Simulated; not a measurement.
# Na2HgTeO (built on the sites of a database entry of Na2HgO2): a soft mode frozen in, part 2 of 3

Aim: this structure of Na2HgTeO (built on the sites of a database entry of Na2HgO2) is to be tested for unstable modes, and one is followed downhill.

DFT PBEsol, scalar-relativistic, plane waves, PAW.

So far. Step 4 (The mode frozen in, largest atomic shift 0.32 Å): The run ends at a pressure of 0.11 GPa, with forces up to 0.37 eV/Å. Step 5 (Energy along the mode, all amplitudes (two of the runs …): The lowest of the steps tried is at 0.32 Å, 12.5 meV/atom below the parent; the bottom of the well need not coincide with a step.

The structure was built from a prototype and need not be the compound's stable phase.

### 6. Relaxation from the frozen mode

Starting from the lowest point found, all atoms and the cell are let go, so that strain and other modes of the same symmetry can join in.

Contents of input.yaml:

```yaml
crystal:
  lattice:
    - [-2.0895084387, 2.0895084387, 7.6596616985]
    - [2.0895084387, -2.0895084387, 7.6596616985]
    - [2.0895084387, 2.0895084387, -7.6596616985]
  atoms:
    - { symbol: Na, position: [0.303859095, 0.303859095, 0.0023909888] }
    - { symbol: Na, position: [0.706254266, 0.706254266, 0.0942844208] }
    - { symbol: Hg, position: [0.023036626, 0.023036626, -0.004329635] }
    - { symbol: O, position: [0.1005336623, 0.1005336623, -0.1082906227] }
    - { symbol: Te, position: [0.8598270241, 0.8598270241, 0.0029661948] }
kpoints:
  mp_grid: { grid: [12, 12, 12] }
hamiltonian:
  xc: pbesol
scf:
  occupations: { method: methfessel_paxton, width: 0.2 }
output:
  forces: true
  stress: true
  eigenvalues: true
  write_density: true
  write_potential: true
  elf: true
  volumetric_format: npy
relax:
  adjacent_minimum: "off"
  f_tol: 0.002
  max_steps: 120
  cell: { stress_tol: 0.03 }
```

The run is started by

```
dft run input.yaml --threads 8 --pin off --max-ram 14336MiB --backend cpu --events-out ev --progress --plain --runs-dir out
```

Numbers of over 12 decimals in the logs are rounded to 6 here.

Output:

```text
[...]
Crystal: 5 atoms, lattice volume = 133.770 Å³
Basis set: ecut = 420 eV, 2589 PW (Γ), FFT grids on a1−a2, a2, a1+a3, exchange–correlation on 80×120×60 points (8 copies of the dense FFT grid, shifted against one another)
Bands: 36, of which v1, the nominal top of the filled ones, is band 30 counted from 1 (29 counted from 0)
Symmetry: 2 space group operations
[...]
k-points: 476 of 1728 (time reversal used)
[...]
SCF iter   1: F=—  HF=-24082.882017 eV  |F-HF|=—  |Δ(HF+E_count)|=         —  Δρ=1.14e-2  dr2=3.01e-1  ethr=1.77e-3  ⟨swp⟩=6.1  Hψ=70274  notcnv=0
[...]
SCF iter   8: F=-24082.823249 eV  HF=-24082.823249 eV  |F-HF|=6.65e-8  |Δ(HF+E_count)|=   7.09e-7  S|Δr|=    0.00e0  Δρ=8.73e-6  dr2=7.06e-8  ethr=1.67e-10  ⟨swp⟩=15.9  Hψ=138394  notcnv=0
SCF 1 converged in 8 iterations: F = -24082.823249 eV  dr2 = 7.06e-8
[...]
relax step   1: F+E_penalty+E_count = -24082.82324883 eV  Δ(F+E_penalty+E_count) = +0.000e0 eV  max|allowed force component| = 3.178e-1 eV/Å  Δτ_max = 0.0000 Å  P = +0.108 GPa  Ω = 133.770 Å³  (8 SCF iters, dr2 threshold 1.00e-7 eV, accepted)
Crystal: 5 atoms, lattice volume = 138.012 Å³
Basis set: ecut = 420 eV, 2669 PW (Γ), FFT grids on a1−a2, a2, a1+a3, exchange–correlation on 80×120×60 points (8 copies of the dense FFT grid, shifted against one another)
[...]
iter 1 solved again at ethr=6.86e-5 eV; its pass at ethr=3.10e-3 eV (dr2=4.11e-2 eV) is discarded
[...]
SCF iter   7: F=-24082.860046 eV  HF=-24082.860046 eV  |F-HF|=1.68e-7  |Δ(HF+E_count)|=   2.11e-6  S|Δr|=    0.00e0  Δρ=9.56e-6  dr2=1.76e-7  ethr=8.33e-10  ⟨swp⟩=12.3  Hψ=134890  notcnv=0
SCF 2 converged in 7 iterations: F = -24082.860046 eV  dr2 = 1.76e-7
relax step   2: F+E_penalty+E_count = -24082.86004590 eV  Δ(F+E_penalty+E_count) = -3.680e-2 eV  max|allowed force component| = 9.855e-2 eV/Å  Δτ_max = 0.0980 Å  P = -0.219 GPa  Ω = 138.012 Å³  energy of the carried Pulay correction = -2.961e-3 eV  (7 SCF iters, dr2 threshold 5.00e-7 eV, accepted)
Crystal: 5 atoms, lattice volume = 139.110 Å³
Basis set: ecut = 420 eV, 2737 PW (Γ), FFT grids on a1−a2, a2, a1+a3, exchange–correlation on 80×120×60 points (8 copies of the dense FFT grid, shifted against one another)
[...]
SCF iter   7: F=-24082.881088 eV  HF=-24082.881089 eV  |F-HF|=5.90e-8  |Δ(HF+E_count)|=   3.22e-6  S|Δr|=    0.00e0  Δρ=1.45e-5  dr2=4.03e-7  ethr=8.33e-10  ⟨swp⟩=10.4  Hψ=133131  notcnv=0
SCF 3 converged in 7 iterations: F = -24082.881088 eV  dr2 = 4.03e-7
relax step   3: F+E_penalty+E_count = -24082.88108848 eV  Δ(F+E_penalty+E_count) = -2.104e-2 eV  max|allowed force component| = 1.677e-1 eV/Å  Δτ_max = 0.1007 Å  P = -0.060 GPa  Ω = 139.110 Å³  energy of the carried Pulay correction = -3.712e-3 eV  (7 SCF iters, dr2 threshold 5.00e-7 eV, accepted)
[... from here on, the SCF cycles and remarks between the steps are left out ...]
relax step   4: F+E_penalty+E_count = -24082.91258001 eV  Δ(F+E_penalty+E_count) = -3.149e-2 eV  max|allowed force component| = 1.539e-1 eV/Å  Δτ_max = 0.1213 Å  P = -0.127 GPa  Ω = 139.232 Å³  energy of the carried Pulay correction = -3.795e-3 eV  (7 SCF iters, dr2 threshold 5.00e-7 eV, accepted)
relax step   5: F+E_penalty+E_count = -24082.96164706 eV  Δ(F+E_penalty+E_count) = -4.907e-2 eV  max|allowed force component| = 6.439e-1 eV/Å  Δτ_max = 0.1983 Å  P = -1.148 GPa  Ω = 136.986 Å³  energy of the carried Pulay correction = -2.254e-3 eV  (8 SCF iters, dr2 threshold 5.00e-7 eV, accepted)
relax step   6: F+E_penalty+E_count = -24083.01920296 eV  Δ(F+E_penalty+E_count) = -5.756e-2 eV  max|allowed force component| = 8.618e-1 eV/Å  Δτ_max = 0.1918 Å  P = -1.099 GPa  Ω = 132.468 Å³  energy of the carried Pulay correction = +9.274e-4 eV  (7 SCF iters, dr2 threshold 5.00e-7 eV, accepted)
relax step   7: F+E_penalty+E_count = -24083.09656572 eV  Δ(F+E_penalty+E_count) = -7.736e-2 eV  max|allowed force component| = 4.747e-1 eV/Å  Δτ_max = 0.1902 Å  P = -1.344 GPa  Ω = 127.887 Å³  energy of the carried Pulay correction = +4.265e-3 eV  (8 SCF iters, dr2 threshold 5.00e-7 eV, accepted)
relax step   8: F+E_penalty+E_count = -24083.14755668 eV  Δ(F+E_penalty+E_count) = -5.099e-2 eV  max|allowed force component| = 1.116e0 eV/Å  Δτ_max = 0.1928 Å  P = +0.987 GPa  Ω = 119.265 Å³  energy of the carried Pulay correction = +1.088e-2 eV  (7 SCF iters, dr2 threshold 5.00e-7 eV, accepted)
relax step   9: F+E_penalty+E_count = -24083.20544030 eV  Δ(F+E_penalty+E_count) = -5.788e-2 eV  max|allowed force component| = 1.726e-1 eV/Å  Δτ_max = 0.0802 Å  P = +0.192 GPa  Ω = 118.076 Å³  energy of the carried Pulay correction = +1.182e-2 eV  (7 SCF iters, dr2 threshold 5.00e-7 eV, accepted)
relax step  10: F+E_penalty+E_count = -24083.20591348 eV  Δ(F+E_penalty+E_count) = -4.732e-4 eV  max|allowed force component| = 6.999e-2 eV/Å  Δτ_max = 0.1105 Å  P = +0.211 GPa  Ω = 118.866 Å³  energy of the carried Pulay correction = +1.119e-2 eV  (7 SCF iters, dr2 threshold 5.00e-7 eV, accepted)
relax step  11: F+E_penalty+E_count = -24083.20706082 eV  Δ(F+E_penalty+E_count) = -1.147e-3 eV  max|allowed force component| = 7.130e-2 eV/Å  Δτ_max = 0.0105 Å  P = +0.243 GPa  Ω = 118.669 Å³  energy of the carried Pulay correction = +1.135e-2 eV  (6 SCF iters, dr2 threshold 5.00e-7 eV, accepted)
relax step  12: F+E_penalty+E_count = -24083.18913884 eV  Δ(F+E_penalty+E_count) = +1.792e-2 eV  max|allowed force component| = 4.239e-1 eV/Å  Δτ_max = 0.1238 Å  P = +0.313 GPa  Ω = 121.496 Å³  energy of the carried Pulay correction = +9.122e-3 eV  (7 SCF iters, dr2 threshold 5.00e-7 eV, rejected (line search))
relax step  13: F+E_penalty+E_count = -24083.21363609 eV  Δ(F+E_penalty+E_count) = -6.575e-3 eV  max|allowed force component| = 3.542e-2 eV/Å  Δτ_max = 0.0599 Å  P = -0.035 GPa  Ω = 119.703 Å³  energy of the carried Pulay correction = +1.053e-2 eV  (11 SCF iters, accepted)
relax step  14: F+E_penalty+E_count = -24083.21384559 eV  Δ(F+E_penalty+E_count) = -2.095e-4 eV  max|allowed force component| = 1.541e-2 eV/Å  Δτ_max = 0.0072 Å  P = -0.022 GPa  Ω = 119.645 Å³  energy of the carried Pulay correction = +1.057e-2 eV  (6 SCF iters, dr2 threshold 7.84e-8 eV, accepted)
relax step  15: F+E_penalty+E_count = -24083.21402252 eV  Δ(F+E_penalty+E_count) = -1.769e-4 eV  max|allowed force component| = 7.759e-3 eV/Å  Δτ_max = 0.0080 Å  P = -0.005 GPa  Ω = 119.544 Å³  energy of the carried Pulay correction = +1.065e-2 eV  (6 SCF iters, dr2 threshold 1.48e-8 eV, accepted)
relax step  16: F+E_penalty+E_count = -24083.21405027 eV  Δ(F+E_penalty+E_count) = -2.775e-5 eV  max|allowed force component| = 2.002e-3 eV/Å  Δτ_max = 0.0010 Å  P = -0.000 GPa  Ω = 119.517 Å³  energy of the carried Pulay correction = +1.068e-2 eV  (6 SCF iters, dr2 threshold 3.76e-9 eV, accepted)
relax step  17: F+E_penalty+E_count = -24083.21405674 eV  Δ(F+E_penalty+E_count) = -6.466e-6 eV  max|allowed force component| = 4.495e-4 eV/Å  Δτ_max = 0.0006 Å  P = -0.001 GPa  Ω = 119.510 Å³  energy of the carried Pulay correction = +1.068e-2 eV  (6 SCF iters, dr2 threshold 2.50e-10 eV, accepted)
relax step  18: F+E_penalty+E_count = -24083.24260495 eV  Δ(F+E_penalty+E_count) = -2.855e-2 eV  max|allowed force component| = 1.241e-2 eV/Å  Δτ_max = 0.0000 Å  P = +0.308 GPa  Ω = 119.510 Å³  stress off target by 9.52e-1 GPa  SCF on the basis re-selected at this cell (its energy is not comparable with the rows above)  (9 SCF iters)
relax step  19: F+E_penalty+E_count = -24083.24950159 eV  Δ(F+E_penalty+E_count) = -6.897e-3 eV  max|allowed force component| = 3.858e-2 eV/Å  Δτ_max = 0.0338 Å  P = +0.159 GPa  Ω = 120.306 Å³  energy of the carried Pulay correction = -5.000e-4 eV  (6 SCF iters, dr2 threshold 5.00e-7 eV, accepted)
relax step  20: F+E_penalty+E_count = -24083.25114441 eV  Δ(F+E_penalty+E_count) = -1.643e-3 eV  max|allowed force component| = 2.164e-2 eV/Å  Δτ_max = 0.0278 Å  P = -0.054 GPa  Ω = 121.633 Å³  energy of the carried Pulay correction = -1.531e-3 eV  (6 SCF iters, dr2 threshold 5.00e-7 eV, accepted)
relax step  21: F+E_penalty+E_count = -24083.25153699 eV  Δ(F+E_penalty+E_count) = -3.926e-4 eV  max|allowed force component| = 1.422e-2 eV/Å  Δτ_max = 0.0192 Å  P = +0.020 GPa  Ω = 121.520 Å³  energy of the carried Pulay correction = -1.455e-3 eV  (6 SCF iters, dr2 threshold 7.00e-8 eV, accepted)
relax step  22: F+E_penalty+E_count = -24083.25155747 eV  Δ(F+E_penalty+E_count) = -2.049e-5 eV  max|allowed force component| = 4.379e-3 eV/Å  Δτ_max = 0.0046 Å  P = -0.003 GPa  Ω = 121.604 Å³  energy of the carried Pulay correction = -1.551e-3 eV  (6 SCF iters, dr2 threshold 1.26e-8 eV, accepted)
relax step  23: F+E_penalty+E_count = -24083.25153745 eV  Δ(F+E_penalty+E_count) = +2.002e-5 eV  max|allowed force component| = 4.462e-3 eV/Å  Δτ_max = 0.0048 Å  P = -0.011 GPa  Ω = 121.644 Å³  energy of the carried Pulay correction = -1.604e-3 eV  (7 SCF iters, dr2 threshold 1.20e-9 eV, accepted)
relax step  24: F+E_penalty+E_count = -24083.25155935 eV  Δ(F+E_penalty+E_count) = -2.190e-5 eV  max|allowed force component| = 1.443e-3 eV/Å  Δτ_max = 0.0026 Å  P = -0.001 GPa  Ω = 121.619 Å³  energy of the carried Pulay correction = -1.589e-3 eV  (7 SCF iters, dr2 threshold 1.24e-9 eV, accepted)
relax step  25: F+E_penalty+E_count = -24083.25382430 eV  Δ(F+E_penalty+E_count) = -2.265e-3 eV  max|allowed force component| = 1.652e-3 eV/Å  Δτ_max = 0.0000 Å  P = +0.026 GPa  Ω = 121.619 Å³  stress off target by 7.04e-2 GPa  SCF on the basis re-selected at this cell (its energy is not comparable with the rows above)  (8 SCF iters)
relax step  26: F+E_penalty+E_count = -24083.25372416 eV  Δ(F+E_penalty+E_count) = +1.001e-4 eV  max|allowed force component| = 3.951e-3 eV/Å  Δτ_max = 0.0078 Å  P = +0.006 GPa  Ω = 121.835 Å³  energy of the carried Pulay correction = -1.808e-4 eV  (6 SCF iters, dr2 threshold 1.24e-8 eV, accepted)
relax step  27: F+E_penalty+E_count = -24083.25368525 eV  Δ(F+E_penalty+E_count) = +3.892e-5 eV  max|allowed force component| = 1.773e-3 eV/Å  Δτ_max = 0.0024 Å  P = -0.000 GPa  Ω = 121.887 Å³  energy of the carried Pulay correction = -2.238e-4 eV  (6 SCF iters, dr2 threshold 9.76e-10 eV, accepted)
[...]
SCF iter   1: F=—  HF=-24083.253758 eV  |F-HF|=—  |Δ(HF+E_count)|=         —  Δρ=1.06e-4  dr2=3.32e-7  ethr=4.85e-7  ⟨swp⟩=3.1  Hψ=109603  notcnv=0
eigensolver tolerance schedule: the retry pair's looser diagonalisation over-reported the residual by 877.15 of it (diagonalisation noise at 0.16 of the residual, at the tolerance the schedule requests for it); recorded, not acted on — ethr = c·dr2/N_el stays at c = 1.0e-1
[...]
SCF iter   2: F=—  HF=-24083.253881 eV  |F-HF|=—  |Δ(HF+E_count)|=   1.23e-4  S|Δr|=    0.00e0  Δρ=5.34e-5  dr2=1.07e-7  ethr=5.53e-10  ⟨swp⟩=3.0  Hψ=34352  notcnv=0
[...]
SCF iter   7: F=-24083.253922 eV  HF=-24083.253922 eV  |F-HF|=7.28e-12  |Δ(HF+E_count)|=  2.55e-11  S|Δr|=    0.00e0  Δρ=4.24e-8  dr2=3.77e-12  ethr=1.00e-12  ⟨swp⟩=6.0  Hψ=75824  notcnv=0
SCF 28 converged in 7 iterations: F = -24083.253922 eV  dr2 = 3.77e-12
relax step  28: F+E_penalty+E_count = -24083.25392241 eV  Δ(F+E_penalty+E_count) = -2.372e-4 eV  max|allowed force component| = 1.730e-3 eV/Å  Δτ_max = 0.0000 Å  P = +0.001 GPa  Ω = 121.887 Å³  stress off target by 6.70e-3 GPa  SCF on the basis re-selected at this cell (its energy is not comparable with the rows above)  (7 SCF iters)
[...]
SCF converged after 7 iterations
[...]
Free energy (F): -24083.253922 eV
[...]
Internal energy: -24083.253923 eV  (E = F + TS)
E sigma→0 (E₀):  -24083.253922 eV
Entropy (-TS):   0.000000 eV (0.000 meV/atom)
Fermi energy:    6.403010 eV
Step filling:    the computed levels leave a gap of 1.3495 eV = 6.7 smearing widths at the electron count; against every level under it full and every level over it empty, smearing changes F+E_penalty+E_count by +6.51e-6 meV and its σ→0 estimate by -3.55e-5 meV
[...]
--- Forces (eV/Å), atoms counted from 1 ---
  atom   1  Na    -0.00030176    -0.00030176     0.00030056
  atom   2  Na    -0.00040794    -0.00040794    -0.00009238
  atom   3  Hg    -0.00098274    -0.00098274     0.00173043
  atom   4  O      0.00115823     0.00115823    -0.00084958
  atom   5  Te     0.00053391     0.00053391    -0.00108882
  max |Σ_I F_I| component: 3.04e-7 eV/Å
--- Stress (GPa, compression-positive) ---
        0.001620       0.004681       0.001220
        0.004681       0.001620       0.001220
        0.001220       0.001220      -0.000757
  P = ⅓ Tr σ = 0.0008 GPa (0.008 kbar)
--- Band table (eV; the first three rows and the last of 476) ---
  k-point 0: bands = [... 26 lower, 4.3996, 4.5574, 5.2824, 5.4870, 7.0327, 8.2681, 9.6234, 11.5407, ... 2 higher]
  k-point 1: bands = [... 26 lower, 4.3638, 4.5188, 5.1133, 5.3405, 7.1745, 8.6165, 9.8337, 11.2264, ... 2 higher]
  k-point 2: bands = [... 26 lower, 4.2729, 4.3878, 4.8678, 5.0310, 7.5903, 9.1213, 10.1854, 10.8533, ... 2 higher]
  k-point 475: bands = [... 26 lower, 4.3792, 4.5388, 5.3872, 5.4912, 8.2399, 8.8366, 9.8262, 10.7029, ... 2 higher]
--- Relaxed structure (25 steps of the walk, 24 accepted, 3 SCFs on fresh bases) ---
  F+E_penalty+E_count = -24083.25392241 eV   max|allowed force component| = 1.730e-3 eV/Å   (the final SCF, on the basis selected at the relaxed cell)
  cell:  # Å, volume = 121.8871 Å³
    - [-2.892925, 1.108052, 6.778878]
    - [1.108052, -2.892925, 6.778878]
    - [3.203540, 3.203540, -7.265780]
  atoms:
    - { symbol: Na, position: [0.365370, 0.365370, 0.128661] }
    - { symbol: Na, position: [0.630910, 0.630910, -0.012063] }
    - { symbol: Hg, position: [-0.038053, -0.038053, -0.121393] }
    - { symbol: O, position: [-0.017438, -0.017438, -0.323367] }
    - { symbol: Te, position: [1.052721, 1.052721, 0.315184] }
```

Elapsed: 9.2 min, on 8 threads of Intel Xeon Platinum 8488C (Sapphire Rapids), shared host; peak memory 2 GiB; 72 min of CPU time.

Relaxation path (22 of 28):

| step | energy less that of the first step (eV) | largest force component (eV/Å) | pressure (GPa) | volume (Å³) |
| --- | --- | --- | --- | --- |
| 1 | 0.0000 | 0.3178 | 0.11 | 133.77 |
| 2 | -0.0368 | 0.0985 | -0.22 | 138.01 |
| 4 | -0.0893 | 0.1539 | -0.13 | 139.23 |
| 5 | -0.1384 | 0.6439 | -1.15 | 136.99 |
| 6 | -0.1960 | 0.8618 | -1.10 | 132.47 |
| 7 | -0.2733 | 0.4747 | -1.34 | 127.89 |
| 9 | -0.3822 | 0.1726 | 0.19 | 118.08 |
| 10 | -0.3827 | 0.0700 | 0.21 | 118.87 |
| 11 | -0.3838 | 0.0713 | 0.24 | 118.67 |
| 13 | -0.3904 | 0.0354 | -0.03 | 119.70 |
| 14 | -0.3906 | 0.0154 | -0.02 | 119.64 |
| 15 | -0.3908 | 0.0078 | -0.01 | 119.54 |
| 16 | -0.3908 | 0.0020 | 0.00 | 119.52 |
| 18* | -0.4194 | 0.0124 | 0.31 | 119.51 |
| 19 | -0.4263 | 0.0386 | 0.16 | 120.31 |
| 20 | -0.4279 | 0.0216 | -0.05 | 121.63 |
| 22 | -0.4283 | 0.0044 | 0.00 | 121.60 |
| 23 | -0.4283 | 0.0045 | -0.01 | 121.64 |
| 24 | -0.4283 | 0.0014 | 0.00 | 121.62 |
| 25* | -0.4306 | 0.0017 | 0.03 | 121.62 |
| 27 | -0.4304 | 0.0018 | 0.00 | 121.89 |
| 28* | -0.4307 | 0.0017 | 0.00 | 121.89 |

Relaxation steps marked * repeat the geometry before them on a plane-wave basis chosen anew for their cell, so energy and pressure can jump there. Other such steps can lie between the rows shown. Relaxation step 12 was tried and not accepted.

The run keeps the 2 symmetry operations that it works with, so distortions that break them were not tested.

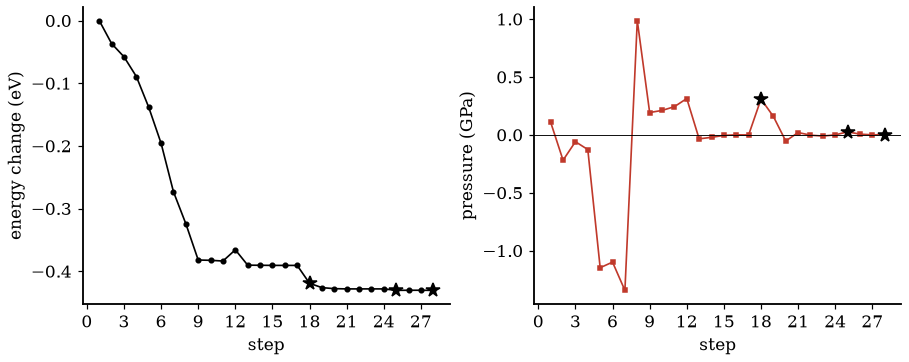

Energy and pressure along the relaxation. Stars mark steps on a basis chosen anew.

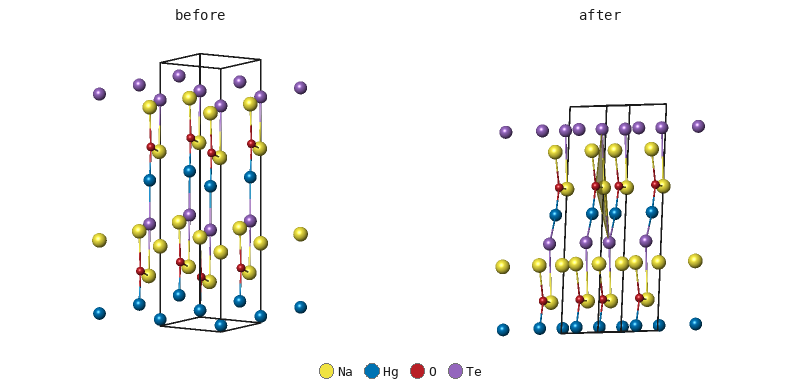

The structure before and after the relaxation, drawn at the same scale. Bonds to atoms that aren't drawn are left out.

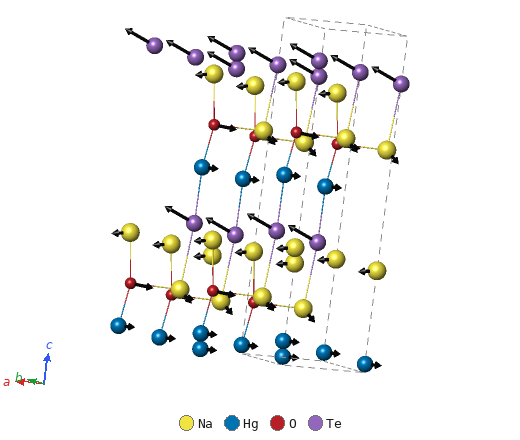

Displacements in the relaxation, exaggerated, measured against the changing cell; the longest in the cell stands for 0.99 Å. Bonds to atoms that aren't drawn are left out. 2×2×1 conventional cells are drawn. Some periodic images of atoms are drawn too.

| cell as run | before | after | change |
| --- | --- | --- | --- |
| a (Å) | 8.210 | 7.453 | -9.2 % |
| b (Å) | 8.210 | 7.453 | -9.2 % |
| c (Å) | 8.210 | 8.563 | +4.3 % |
| α (°) | 150.51 | 149.47 | -0.7 % |
| β (°) | 150.51 | 149.47 | -0.7 % |
| γ (°) | 42.19 | 44.62 | +5.7 % |
| volume (Å³/atom) | 26.75 | 24.38 | -8.9 % |

The atoms that moved most (Å, as changes of fractional coordinates times the final cell):

| atom | dx | dy | dz | length |
| --- | --- | --- | --- | --- |
| Te5 | 0.656 | 0.656 | 0.347 | 0.990 |
| O4 | -0.478 | -0.478 | -0.037 | 0.678 |
| Na1 | 0.295 | 0.295 | -0.083 | 0.425 |
| Na2 | -0.206 | -0.206 | -0.249 | 0.383 |
| Hg3 | -0.266 | -0.266 | 0.022 | 0.377 |

Final coordinates:

```xyz
5
Lattice="-2.8929 1.1081 6.7789 1.1081 -2.8929 6.7789 3.2035 3.2035 -7.2658" Properties=species:S:1:pos:R:3 pbc="T T T"
Na   -0.2400   -0.2400    4.0188
Na   -1.1647   -1.1647    8.6414
Hg   -0.3210   -0.3210    0.3661
O    -1.0048   -1.0048    2.1131
Te   -0.8693   -0.8693   11.9825
```

Numbers from this step:

```yaml
pressure: 8.28e-4 GPa
volume_per_atom: 24.38 Å³
gap_on_the_k_mesh: 1.350 eV
```

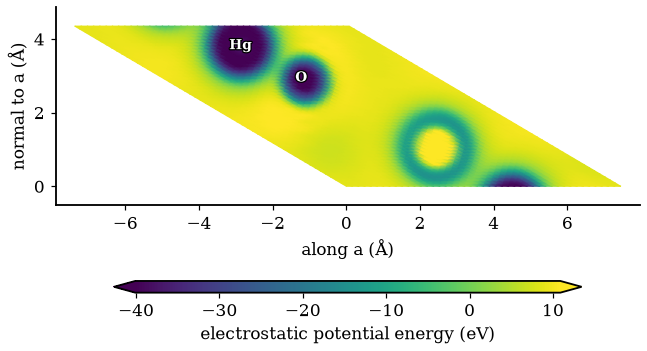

Electrostatic potential energy in the ac plane of the cell as run, not the conventional one, at fractional y = 0.962, with atoms of Hg and O within 0.2 Å of it. With pseudopotentials it is smooth inside the atoms' cores, unlike the true potential. The map starts off the cell's origin, so that atoms lie inside it.

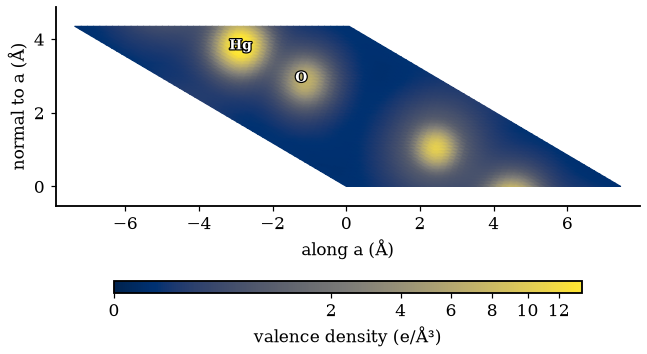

Valence density in the ac plane of the cell as run, not the conventional one, at fractional y = 0.962, with atoms of Hg and O within 0.2 Å of it. It is the smooth field of the valence electrons, not physical close to the nuclei. The map starts off the cell's origin, so that atoms lie inside it. The colour scale is stretched toward low values.

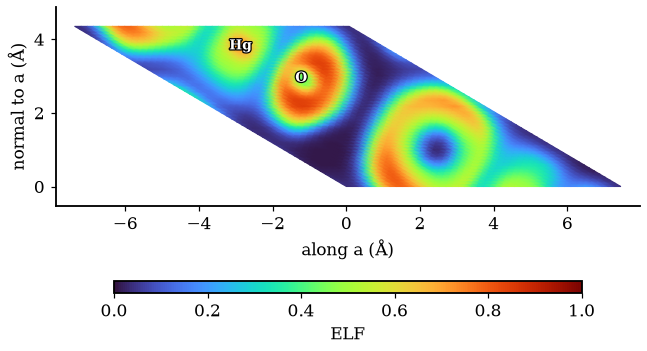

ELF in the ac plane of the cell as run, not the conventional one, at fractional y = 0.962, with atoms of Hg and O within 0.2 Å of it. It is the smooth field of the valence electrons, not physical close to the nuclei. The map starts off the cell's origin, so that atoms lie inside it.

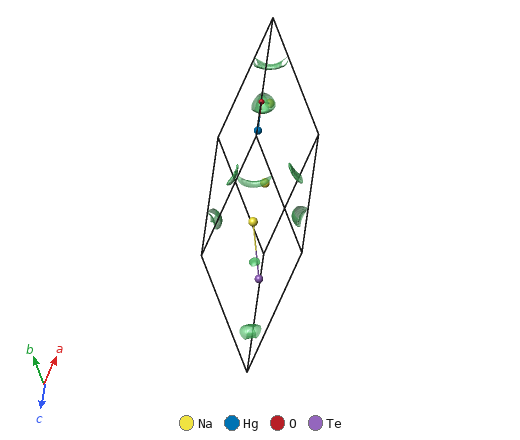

Surface of ELF = 0.78. Drawn on the cell as run, not the conventional one. Bonds to atoms that aren't drawn are left out. O lies hidden behind other atoms in this view.

The distorted start has space group Cm; the relaxation ends in Cm.

(Continued in part 3 of 3.)

[Logs are printed without paths, hosts, clocks, repeated set-up lines and the standing remarks that a program may print on its own settings, such as how far it seeks lower states.]

[Hosts, paths, dates, database ids (printed as entryN), source tags and the programs' standing remarks are cut or masked in the printed files.]
